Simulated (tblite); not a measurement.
Geometry relaxation of Si₂H₄OF₂ (part 1 of 2)

Si₂H₄OF₂, SMILES O[Si](F)(F)[SiH3], computed with GFN2-xTB geometry optimisation, gas phase (tblite 0.8.0).

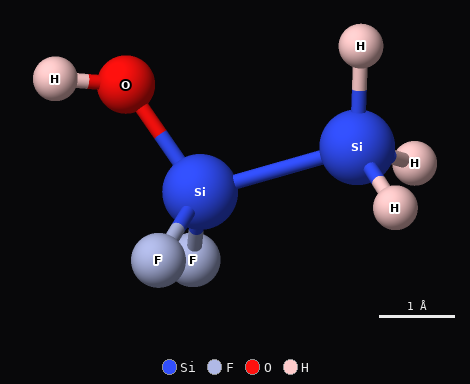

Figure 1. The input geometry (ball-and-stick view, seen at a tilt). Bond lengths as drawn: F–Si 1.68 Å, H–O 0.98 Å, H–Si 1.41 to 1.43 Å, O–Si 1.76 Å and Si–Si 2.23 Å.

## Summary

| quantity | value |
| --- | --- |
| outcome | converged |
| total energy | −522.4738 eV |
| hardware | 1 CPU thread, shared host |
| wall time | 0.61 s |
| peak memory | 0.18 GiB |

## Input
```
{"job": {"kind": "relax", "xc": "GFN2-xTB", "basis": "xTB"}, "charge": 0, "multiplicity": 1}
Si     0.453210     1.187626     0.810954
Si    -1.087151     0.252380    -0.494703
F      1.892562     1.380034    -0.024633
F     -0.102401     2.694301     1.313310
O      0.719245     0.170833     2.219642
H     -1.768263    -0.756060     0.213008
H     -0.450502    -0.292883    -1.639718
H     -2.011940     1.260196    -0.904246
H      0.976026     0.478891     3.113673
```

The first line tells a small driver script what to run in tblite; the rest is the geometry in Å.

Launched with:
```bash
OMP_NUM_THREADS=1 python <driver script> task.json out
```

## The program's output
```
step      E/eV     max force
  0    -521.76795    2.849
  1    -522.08562    1.891
  2    -522.25517    2.643
  3    -522.31695    0.765
  4    -522.33586    0.494
  5    -522.37334    0.633
  6    -522.39418    0.691
  7    -522.41617    0.449
  8    -522.42670    0.347
  9    -522.43787    0.352
 10    -522.44495    0.361
 11    -522.44955    0.226
 12    -522.45319    0.158
 13    -522.45649    0.149
 14    -522.45936    0.214
 15    -522.46125    0.147
 16    -522.46205    0.069
 17    -522.46270    0.082
 18    -522.46363    0.091
 19    -522.46463    0.109
 20    -522.46531    0.069
 21    -522.46579    0.072
 22    -522.46639    0.087
 23    -522.46738    0.139
 24    -522.46884    0.184
 25    -522.47033    0.162
 26    -522.47129    0.102
 27    -522.47170    0.044
 28    -522.47194    0.067
 29    -522.47226    0.101
 30    -522.47255    0.077
 31    -522.47304    0.038
 32    -522.47328    0.051
 33    -522.47357    0.029
 34    -522.47363    0.015
 35    -522.47365    0.013
 36    -522.47367    0.018
 37    -522.47371    0.031
 38    -522.47375    0.028
 39    -522.47377    0.013
 40    -522.47377    0.006
```

## Trajectory as extended XYZ (Å, eV, eV/Å), 41 frames, from step=0 to step=40
```
9
Properties=species:S:1:pos:R:3:forces:R:3 step=0 energy=-521.76795
Si    0.4532    1.1876    0.8110    1.4480  -0.1240   2.4500
Si   -1.0872    0.2524   -0.4947    0.1890   0.3500  -0.0410
F     1.8926    1.3800   -0.0246   -1.3720   0.1050   1.2190
F    -0.1024    2.6943    1.3133    1.0410  -1.4940  -0.3580
O     0.7192    0.1708    2.2196   -0.1380   2.1370  -1.5030
H    -1.7683   -0.7561    0.2130   -0.6880  -0.9530   0.5620
H    -0.4505   -0.2929   -1.6397    0.3490  -0.4460  -0.8870
H    -2.0119    1.2602   -0.9042   -0.6090   0.5200  -0.3040
H     0.9760    0.4789    3.1137   -0.2200  -0.0950  -1.1380
9
Properties=species:S:1:pos:R:3:forces:R:3 step=1 energy=-522.08562
Si    0.4739    1.1859    0.8460    0.4970  -0.4070   1.3010
Si   -1.0844    0.2574   -0.4953    0.3080   0.1740   0.2420
F     1.8730    1.3815   -0.0072   -0.9060   0.1690   1.0380
F    -0.0875    2.6730    1.3082    0.9200  -1.0390  -0.1560
O     0.7173    0.2014    2.1982   -0.0150   1.6220  -0.9720
H    -1.7781   -0.7697    0.2210   -0.4050  -0.5230   0.2490
H    -0.4455   -0.2993   -1.6524    0.1810  -0.2930  -0.5710
H    -2.0206    1.2676   -0.9086   -0.4320   0.3430  -0.2220
H     0.9729    0.4775    3.0974   -0.1480  -0.0460  -0.9100
9
Properties=species:S:1:pos:R:3:forces:R:3 step=2 energy=-522.25517
Si    0.4984    1.1691    0.9060   -1.0640   0.6440  -2.3320
Si   -1.0715    0.2655   -0.4857    0.0850  -0.0940   0.1300
F     1.8322    1.3886    0.0383    0.1440   0.2880   0.4400
F    -0.0473    2.6265    1.3008    0.4640   0.1580   0.2170
O     0.7163    0.2733    2.1544    0.4210  -0.9950   1.8220
H    -1.7965   -0.7937    0.2328   -0.0350   0.0300  -0.1390
H    -0.4371   -0.3124   -1.6782   -0.1090  -0.0040   0.0260
H    -2.0399    1.2830   -0.9185    0.0190  -0.0940  -0.0060
H     0.9663    0.4754    3.0573    0.0760   0.0670  -0.1560
9
Properties=species:S:1:pos:R:3:forces:R:3 step=3 energy=-522.31695
Si    0.4855    1.1781    0.8757   -0.3670  -0.4320  -0.0180
Si   -1.0730    0.2634   -0.4864   -0.0520  -0.1330   0.0000
F     1.8399    1.3900    0.0349   -0.0030   0.2700   0.4810
F    -0.0497    2.6353    1.3038    0.5180  -0.0350   0.1310
O     0.7202    0.2526    2.1779   -0.1000   0.2000  -0.7320
H    -1.7940   -0.7898    0.2299   -0.0850  -0.0520  -0.0730
H    -0.4394   -0.3104   -1.6739   -0.0620  -0.0490  -0.0710
H    -2.0367    1.2798   -0.9169   -0.0490  -0.0310  -0.0430
H     0.9680    0.4763    3.0624    0.2010   0.2630   0.3240
9
Properties=species:S:1:pos:R:3:forces:R:3 step=4 energy=-522.33586
Si    0.4801    1.1738    0.8732   -0.2840  -0.2710  -0.0700
Si   -1.0731    0.2620   -0.4860   -0.1470  -0.1620  -0.0970
F     1.8383    1.3943    0.0438    0.0290   0.2590   0.4200
F    -0.0405    2.6332    1.3055    0.4630   0.0110   0.1300
O     0.7197    0.2558    2.1709    0.0220   0.1420  -0.1400
H    -1.7961   -0.7917    0.2293   -0.0760  -0.0430  -0.0790
H    -0.4400   -0.3117   -1.6760   -0.0730  -0.0380  -0.0450
H    -2.0381    1.2799   -0.9179   -0.0220  -0.0580  -0.0290
H     0.9704    0.4797    3.0644    0.0870   0.1620  -0.0900
9
Properties=species:S:1:pos:R:3:forces:R:3 step=5 energy=-522.37334
Si    0.4618    1.1594    0.8654   -0.0510   0.1160  -0.1430
Si   -1.0776    0.2545   -0.4884   -0.3700  -0.2270  -0.3240
F     1.8326    1.4122    0.0795    0.1770   0.2130   0.1840
F    -0.0033    2.6254    1.3127    0.2500   0.2090   0.1340
O     0.7217    0.2700    2.1589    0.0990  -0.2640   0.5660
H    -1.8047   -0.7993    0.2269   -0.0580  -0.0220  -0.0960
H    -0.4428   -0.3166   -1.6838   -0.0990  -0.0150   0.0190
H    -2.0433    1.2793   -0.9216    0.0370  -0.1250   0.0010
H     0.9765    0.4905    3.0579    0.0150   0.1150  -0.3410
9
Properties=species:S:1:pos:R:3:forces:R:3 step=6 energy=-522.39418
Si    0.4479    1.1509    0.8574    0.1690   0.2610   0.0380
Si   -1.0873    0.2453   -0.4957   -0.3460  -0.1750  -0.3200
F     1.8335    1.4275    0.1048    0.1580   0.1510   0.0880
F     0.0243    2.6257    1.3200    0.1410   0.1950   0.1010
O     0.7232    0.2724    2.1561    0.0570  -0.3280   0.6060
H    -1.8108   -0.8039    0.2231   -0.0900  -0.0680  -0.0740
H    -0.4467   -0.3197   -1.6879   -0.0860  -0.0380  -0.0170
H    -2.0455    1.2764   -0.9238    0.0030  -0.1070  -0.0160
H     0.9821    0.5008    3.0532   -0.0070   0.1100  -0.4040
9
Properties=species:S:1:pos:R:3:forces:R:3 step=7 energy=-522.41617
Si    0.4342    1.1437    0.8508    0.2930   0.2540   0.2130
Si   -1.1050    0.2308   -0.5100   -0.1020  -0.0200  -0.1070
F     1.8370    1.4498    0.1391    0.1280   0.0610  -0.0190
F     0.0625    2.6290    1.3313    0.0060   0.1520   0.0730
O     0.7246    0.2700    2.1574   -0.0840  -0.3330   0.2890
H    -1.8207   -0.8115    0.2170   -0.1360  -0.1330  -0.0450
H    -0.4532   -0.3248   -1.6941   -0.0570  -0.0820  -0.0940
H    -2.0489    1.2709   -0.9272   -0.0810  -0.0480  -0.0590
H     0.9903    0.5175    3.0430    0.0330   0.1480  -0.2490
9
Properties=species:S:1:pos:R:3:forces:R:3 step=8 energy=-522.42670
Si    0.4328    1.1440    0.8519    0.2340   0.1410   0.2150
Si   -1.1140    0.2242   -0.5175    0.0860   0.0640   0.0740
F     1.8414    1.4606    0.1533    0.1050   0.0210  -0.0360
F     0.0789    2.6336    1.3376   -0.0310   0.1030   0.0700
O     0.7230    0.2629    2.1605   -0.1610  -0.2540   0.0360
H    -1.8272   -0.8169    0.2133   -0.1360  -0.1320  -0.0480
H    -0.4572   -0.3284   -1.6983   -0.0490  -0.0920  -0.1150
H    -2.0518    1.2676   -0.9298   -0.1190  -0.0150  -0.0790
H     0.9950    0.5278    3.0361    0.0700   0.1640  -0.1180
9
Properties=species:S:1:pos:R:3:forces:R:3 step=9 energy=-522.43787
Si    0.4364    1.1471    0.8577    0.1010  -0.0060   0.1330
Si   -1.1208    0.2191   -0.5229    0.2400   0.1150   0.2300
F     1.8486    1.4715    0.1659    0.0670  -0.0150  -0.0160
F     0.0938    2.6411    1.3456   -0.0370   0.0200   0.0740
O     0.7176    0.2497    2.1648   -0.1980  -0.0880  -0.1570
H    -1.8365   -0.8248    0.2082   -0.0940  -0.0780  -0.0750
H    -0.4624   -0.3339   -1.7047   -0.0580  -0.0750  -0.0820
H    -2.0572    1.2638   -0.9340   -0.1180  -0.0120  -0.0780
H     1.0013    0.5418    3.0267    0.0950   0.1380  -0.0290
9
Properties=species:S:1:pos:R:3:forces:R:3 step=10 energy=-522.44495
Si    0.4416    1.1501    0.8642   -0.0040  -0.0700   0.0190
Si   -1.1212    0.2177   -0.5226    0.2460   0.1080   0.2400
F     1.8550    1.4787    0.1741    0.0410  -0.0360   0.0130
F     0.1031    2.6467    1.3527   -0.0270  -0.0450   0.0790
O     0.7103    0.2386    2.1673   -0.1720   0.0530  -0.1680
H    -1.8448   -0.8319    0.2032   -0.0320  -0.0020  -0.1070
H    -0.4672   -0.3392   -1.7107   -0.0790  -0.0360  -0.0050
H    -2.0632    1.2607   -0.9385   -0.0630  -0.0520  -0.0490
H     1.0071    0.5538    3.0176    0.0910   0.0790  -0.0230
9
Properties=species:S:1:pos:R:3:forces:R:3 step=11 energy=-522.44955
Si    0.4458    1.1519    0.8689   -0.0530  -0.0530  -0.0730
Si   -1.1172    0.2190   -0.5183    0.1530   0.0670   0.1520
F     1.8597    1.4824    0.1793    0.0280  -0.0460   0.0330
F     0.1083    2.6492    1.3585   -0.0180  -0.0760   0.0790
O     0.7029    0.2325    2.1680   -0.1240   0.1200  -0.0920
H    -1.8507   -0.8365    0.1980    0.0230   0.0610  -0.1230
H    -0.4718   -0.3433   -1.7145   -0.0930   0.0030   0.0710
H    -2.0682    1.2577   -0.9422    0.0060  -0.0980  -0.0100
H     1.0120    0.5624    3.0097    0.0780   0.0220  -0.0380
9
Properties=species:S:1:pos:R:3:forces:R:3 step=12 energy=-522.45319
Si    0.4483    1.1528    0.8708   -0.0460   0.0060  -0.1120
Si   -1.1113    0.2214   -0.5125    0.0200   0.0130   0.0220
F     1.8631    1.4835    0.1831    0.0250  -0.0480   0.0410
F     0.1109    2.6490    1.3638   -0.0140  -0.0780   0.0740
O     0.6955    0.2309    2.1674   -0.0760   0.1280   0.0110
H    -1.8542   -0.8384    0.1921    0.0570   0.0920  -0.1150
H    -0.4767   -0.3459   -1.7156   -0.0890   0.0300   0.1180
H    -2.0714    1.2537   -0.9448    0.0600  -0.1230   0.0230
H     1.0166    0.5683    3.0030    0.0620  -0.0200  -0.0610
9
Properties=species:S:1:pos:R:3:forces:R:3 step=13 energy=-522.45649
Si    0.4494    1.1536    0.8700   -0.0050   0.0680  -0.0960
Si   -1.1056    0.2240   -0.5068   -0.1000  -0.0350  -0.0980
F     1.8663    1.4832    0.1871    0.0280  -0.0450   0.0370
F     0.1125    2.6470    1.3698   -0.0160  -0.0530   0.0630
O     0.6875    0.2325    2.1664   -0.0350   0.1040   0.1000
H    -1.8559   -0.8380    0.1849    0.0650   0.0860  -0.0810
H    -0.4826   -0.3475   -1.7141   -0.0630   0.0360   0.1200
H    -2.0728    1.2479   -0.9466    0.0800  -0.1120   0.0400
H     1.0219    0.5727    2.9966    0.0460  -0.0480  -0.0850
9
Properties=species:S:1:pos:R:3:forces:R:3 step=14 energy=-522.45936
Si    0.4498    1.1548    0.8676    0.0280   0.0890  -0.0470
Si   -1.1025    0.2254   -0.5036   -0.1470  -0.0500  -0.1480
F     1.8700    1.4825    0.1919    0.0360  -0.0400   0.0230
F     0.1143    2.6444    1.3765   -0.0240  -0.0120   0.0470
O     0.6793    0.2359    2.1658   -0.0140   0.0710   0.1320
H    -1.8564   -0.8363    0.1769    0.0440   0.0420  -0.0280
H    -0.4891   -0.3484   -1.7106   -0.0180   0.0180   0.0730
H    -2.0727    1.2406   -0.9475    0.0570  -0.0610   0.0340
H     1.0280    0.5763    2.9903    0.0370  -0.0570  -0.0870
9
Properties=species:S:1:pos:R:3:forces:R:3 step=15 energy=-522.46125
Si    0.4500    1.1566    0.8653    0.0220   0.0610  -0.0070
Si   -1.1029    0.2253   -0.5038   -0.0990  -0.0290  -0.1050
F     1.8738    1.4820    0.1967    0.0400  -0.0350   0.0120
F     0.1163    2.6428    1.3828   -0.0300   0.0220   0.0320
O     0.6725    0.2392    2.1663   -0.0180   0.0440   0.0890
H    -1.8564   -0.8347    0.1703    0.0100  -0.0130   0.0220
H    -0.4943   -0.3490   -1.7073    0.0280  -0.0110   0.0010
H    -2.0721    1.2342   -0.9479    0.0020   0.0090   0.0100
H     1.0338    0.5789    2.9848    0.0450  -0.0470  -0.0540
9
Properties=species:S:1:pos:R:3:forces:R:3 step=16 energy=-522.46205
Si    0.4503    1.1580    0.8644   -0.0030   0.0250   0.0010
Si   -1.1049    0.2245   -0.5058   -0.0320  -0.0070  -0.0400
F     1.8764    1.4818    0.1997    0.0320  -0.0330   0.0110
F     0.1174    2.6429    1.3864   -0.0300   0.0290   0.0200
O     0.6689    0.2410    2.1674   -0.0350   0.0320   0.0230
H    -1.8567   -0.8347    0.1677   -0.0060  -0.0350   0.0390
H    -0.4961   -0.3498   -1.7063    0.0460  -0.0260  -0.0360
H    -2.0721    1.2317   -0.9481   -0.0330   0.0460  -0.0080
H     1.0375    0.5799    2.9818    0.0600  -0.0310  -0.0110
9
Properties=species:S:1:pos:R:3:forces:R:3 step=17 energy=-522.46270
Si    0.4503    1.1595    0.8639   -0.0270  -0.0010   0.0010
Si   -1.1070    0.2237   -0.5079    0.0200   0.0080   0.0120
F     1.8790    1.4812    0.2024    0.0170  -0.0320   0.0150
F     0.1180    2.6436    1.3894   -0.0260   0.0250   0.0070
O     0.6656    0.2427    2.1685   -0.0480   0.0260  -0.0290
H    -1.8572   -0.8355    0.1667   -0.0080  -0.0380   0.0410
H    -0.4966   -0.3510   -1.7065    0.0500  -0.0300  -0.0500
H    -2.0730    1.2308   -0.9485   -0.0500   0.0620  -0.0180
H     1.0415    0.5803    2.9792    0.0720  -0.0190   0.0200
9
Properties=species:S:1:pos:R:3:forces:R:3 step=18 energy=-522.46363
Si    0.4500    1.1619    0.8631   -0.0520  -0.0260   0.0010
Si   -1.1096    0.2228   -0.5109    0.0660   0.0200   0.0590
F     1.8828    1.4792    0.2064   -0.0090  -0.0280   0.0240
F     0.1179    2.6449    1.3939   -0.0160   0.0190  -0.0150
O     0.6599    0.2462    2.1701   -0.0550   0.0130  -0.0710
H    -1.8578   -0.8373    0.1660   -0.0020  -0.0260   0.0330
H    -0.4961   -0.3532   -1.7076    0.0440  -0.0250  -0.0470
H    -2.0751    1.2308   -0.9494   -0.0530   0.0610  -0.0240
H     1.0487    0.5800    2.9757    0.0770  -0.0080   0.0410
9
Properties=species:S:1:pos:R:3:forces:R:3 step=19 energy=-522.46463
Si    0.4489    1.1649    0.8618   -0.0640  -0.0340   0.0060
Si   -1.1115    0.2223   -0.5135    0.0780   0.0250   0.0720
F     1.8868    1.4755    0.2109   -0.0370  -0.0190   0.0310
F     0.1164    2.6462    1.3984   -0.0040   0.0170  -0.0430
O     0.6523    0.2515    2.1715   -0.0440  -0.0060  -0.0640
H    -1.8580   -0.8395    0.1661    0.0120  -0.0020   0.0170
H    -0.4944   -0.3560   -1.7092    0.0260  -0.0090  -0.0240
H    -2.0783    1.2320   -0.9506   -0.0340   0.0360  -0.0210
H     1.0584    0.5784    2.9718    0.0670  -0.0080   0.0250
9
Properties=species:S:1:pos:R:3:forces:R:3 step=20 energy=-522.46531
Si    0.4472    1.1668    0.8609   -0.0550  -0.0220   0.0140
Si   -1.1116    0.2228   -0.5143    0.0490   0.0190   0.0440
F     1.8885    1.4714    0.2138   -0.0490  -0.0090   0.0330
F     0.1139    2.6471    1.4003    0.0040   0.0240  -0.0600
O     0.6465    0.2563    2.1721   -0.0250  -0.0290  -0.0200
H    -1.8571   -0.8406    0.1671    0.0250   0.0190   0.0020
H    -0.4921   -0.3579   -1.7104    0.0070   0.0090   0.0060
H    -2.0808    1.2338   -0.9515   -0.0030   0.0010  -0.0110
H     1.0663    0.5756    2.9693    0.0480  -0.0130  -0.0090
9
Properties=species:S:1:pos:R:3:forces:R:3 step=21 energy=-522.46579
Si    0.4453    1.1677    0.8606   -0.0350  -0.0030   0.0260
Si   -1.1106    0.2236   -0.5140    0.0070   0.0090   0.0030
F     1.8881    1.4683    0.2152   -0.0480  -0.0010   0.0300
F     0.1116    2.6479    1.3996    0.0080   0.0300  -0.0650
O     0.6431    0.2588    2.1723   -0.0090  -0.0410   0.0260
H    -1.8558   -0.8406    0.1682    0.0300   0.0290  -0.0060
H    -0.4902   -0.3585   -1.7108   -0.0050   0.0220   0.0270
H    -2.0820    1.2353   -0.9520    0.0210  -0.0250  -0.0020
H     1.0712    0.5729    2.9680    0.0300  -0.0190  -0.0400
```

Hardware: one thread of Intel Xeon 6975P-C. The machine was shared with other jobs.
